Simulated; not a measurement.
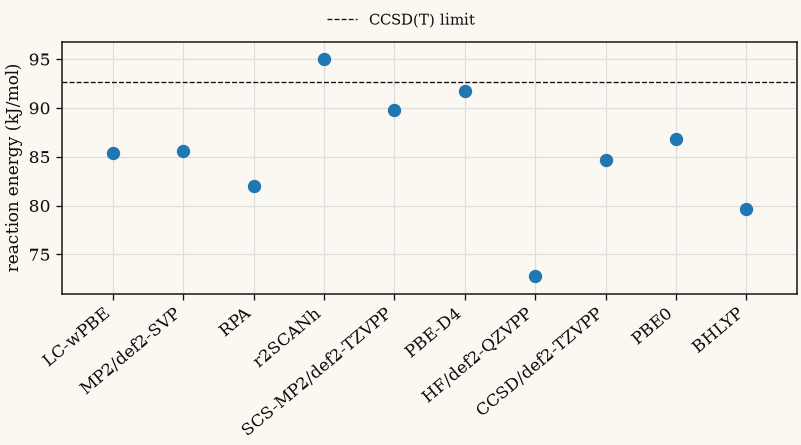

Electronic reaction energy of CH₆AlNOS (C[NH][Al]([OH])[SH]) + H₂ ([H][H]) → CH₆AlNO (C[NH][AlH][OH]) + H₂S (S) (SMILES in brackets) at several levels (functionals in def2-TZVPP unless a basis is named), isolated molecules at PBE0-D4 triple-zeta geometries, minima by their frequencies, no zero-point or thermal terms. The line is frozen-core CCSD(T) at the basis limit (MP2 extrapolated from triple and quadruple zeta, plus CCSD(T) less MP2 in a smaller set). RPA holds a correlation term that converges slowly with the basis, so part of the distance to the limit is basis error. No dispersion term is added to LC-wPBE, r2SCANh, PBE0 and BHLYP. The distance of MP2/def2-SVP, SCS-MP2/def2-TZVPP and CCSD/def2-TZVPP to the limit includes basis error.

**What range do the values span, the line included?**

From 72.7 kJ/mol (HF/def2-QZVPP) to 95.0 kJ/mol (r2SCANh).

**What do zero-point energy and temperature add?**

Zero-point change 6.5 kJ/mol; at 298.15 K and 1 bar the CCSD(T) limit plus thermal terms gives an enthalpy of reaction of 95.1 and a free energy of 88.5 kJ/mol (harmonic PBE0-D4 modes, ideal gas).

Note: one conformer of each flexible molecule.
